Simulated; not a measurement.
**C$_{8}$H$_{14}$O (SMILES CC(=O)CCC=C(C)C): density, localisation and related maps**

The calculation's input:

```
crystal:
  periodic: [false, false, false]
  atoms:
    - {symbol: C, position_ang: [0.385142, 0.845938, -3.473117]}
    - {symbol: C, position_ang: [-0.554090, 0.720010, -2.303982]}
    - {symbol: O, position_ang: [-1.603246, 0.131293, -2.392982]}
    - {symbol: C, position_ang: [-0.109449, 1.382321, -1.019979]}
    - {symbol: C, position_ang: [-0.896077, 0.951356, 0.211733]}
    - {symbol: C, position_ang: [-0.637397, -0.472170, 0.584885]}
    - {symbol: C, position_ang: [0.050626, -0.928520, 1.632480]}
    - {symbol: C, position_ang: [0.220247, -2.399909, 1.853239]}
    - {symbol: C, position_ang: [0.702365, -0.068494, 2.669234]}
    - {symbol: H, position_ang: [0.773031, 1.863766, -3.561642]}
    - {symbol: H, position_ang: [1.245883, 0.190656, -3.305604]}
    - {symbol: H, position_ang: [-0.115460, 0.548541, -4.392863]}
    - {symbol: H, position_ang: [-0.213721, 2.463478, -1.186140]}
    - {symbol: H, position_ang: [0.963595, 1.208337, -0.883738]}
    - {symbol: H, position_ang: [-1.961601, 1.074061, -0.005699]}
    - {symbol: H, position_ang: [-0.658333, 1.626389, 1.035595]}
    - {symbol: H, position_ang: [-1.058754, -1.205029, -0.099099]}
    - {symbol: H, position_ang: [-0.269011, -2.983874, 1.072606]}
    - {symbol: H, position_ang: [1.280993, -2.673710, 1.875324]}
    - {symbol: H, position_ang: [-0.197791, -2.700923, 2.820324]}
    - {symbol: H, position_ang: [0.299131, -0.293140, 3.662685]}
    - {symbol: H, position_ang: [1.776383, -0.278504, 2.718470]}
    - {symbol: H, position_ang: [0.577545, 0.998095, 2.488291]}
basis:
  gaussian: {orbitals: def2-TZVPP}
hamiltonian: {xc: pbe0, dispersion: d4}
output: {orbitals: {seedname: orbitals}}
```

Command:

```sh
dft run in.yaml --threads 4 --pin off --events-out ev --progress --plain --max-ram 46080MiB --backend cuda --devices 0, --max-vram 37GiB
```

Geometry: PBE0-D4/def2-TZVP.

Theory: RKS PBE0-D4/def2-TZVPP.

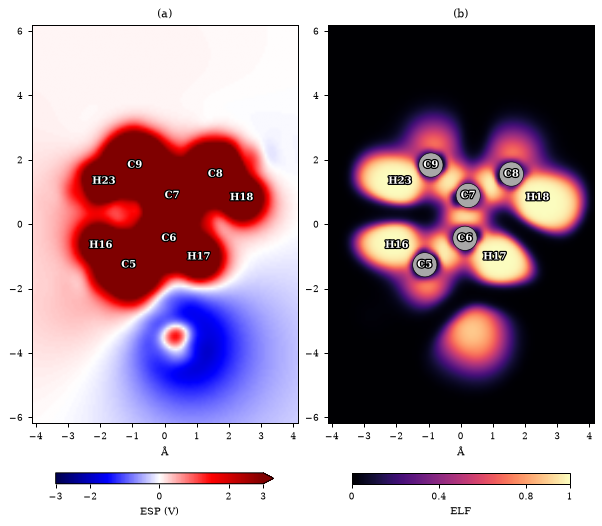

Figure 1. (a) electrostatic potential; (b) ELF on the plane of atoms C6, C7 and C8. Grey discs cover the atomic cores in the ELF map.

> Describe what can be read from this map.

Atoms in the plane: C and H.
C–C (1.33 Å): the ELF peaks at about 0.90 between the atoms; a short, multiple covalent bond.
C–H (1.09 Å): the ELF climbs to about 1 towards the hydrogen, as it does in any bond to H (an ordinary covalent bond to hydrogen).
C–C (1.49 Å): the ELF peaks at about 0.95 between the atoms: a shared electron pair.
The ELF also peaks beside O3, away from the bonds: lone-pair regions.
In this plane, outside the dense part of the molecule, the potential is most negative (−1.9 V) near O3, which lies off the plane.

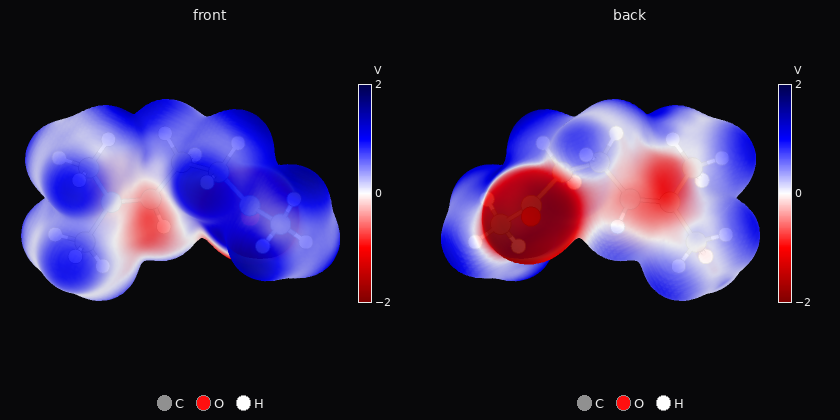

Figure 2. The electrostatic potential painted on the density surface at 0.004 e/bohr³, seen from the front and from behind; the colour scale runs from red (negative) to blue (positive).

> Describe the electrostatic potential map.

The most negative region (about −1.9 V, or −44 kcal/mol for a unit charge) lies over O3, the most positive (about +1.5 V, or +35 kcal/mol for a unit charge) over H10 and H11. O3 is a likely acceptor of a hydrogen bond.

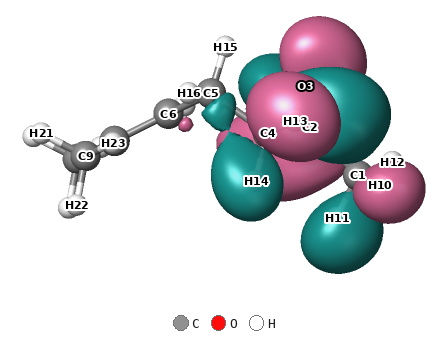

Figure 3. The LUMO at ±0.06 Å⁻³ᐟ² (teal and pink are the two phases), seen from one side.

> Where does this orbital lie, and at what energy?

It lies mainly on C2 (about 40 %), O3 (about 30 %), C4 (about 5 %) and C1 (about 5 %); π-antibonding (π*) across C2–O3. Its energy is −0.30 eV.

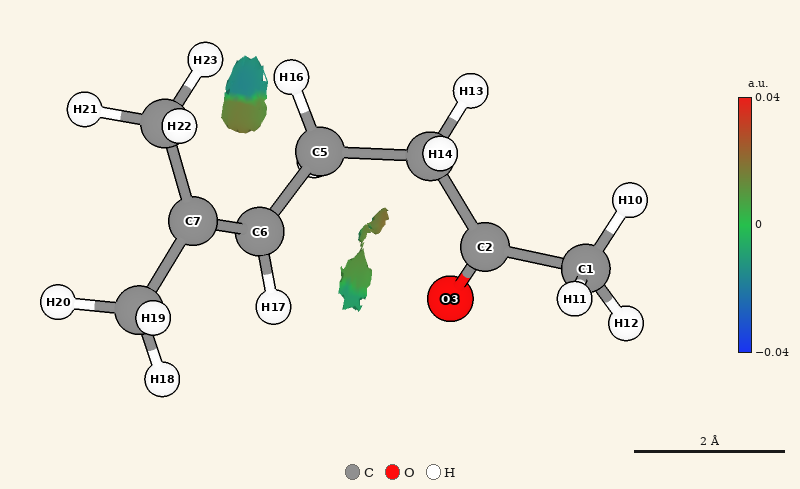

Figure 4. Non-covalent interaction (NCI) plot: the surface where the reduced density gradient is 0.5, for densities under 0.05 a.u., coloured by sign(λ₂)ρ; seen at an oblique angle.

> Identify the weak interactions.

Between H15 and C5 on one side and O3 and C2 on the other: a weak contact, attractive (blue-green) on one side and crowded (olive to red) on the other; between H23 and C9 on one side and H16 and C5 on the other: a weak contact, attractive (blue-green) on one side and crowded (olive to red) on the other.

Run time: the PBE0-D4/def2-TZVPP single point behind this (23 atoms in its input) took 2.5 s of wall time on one NVIDIA H100 GPU, with 4 threads of AMD EPYC 7R13. The host and GPU were shared, so the time is rough. The program was a development build.
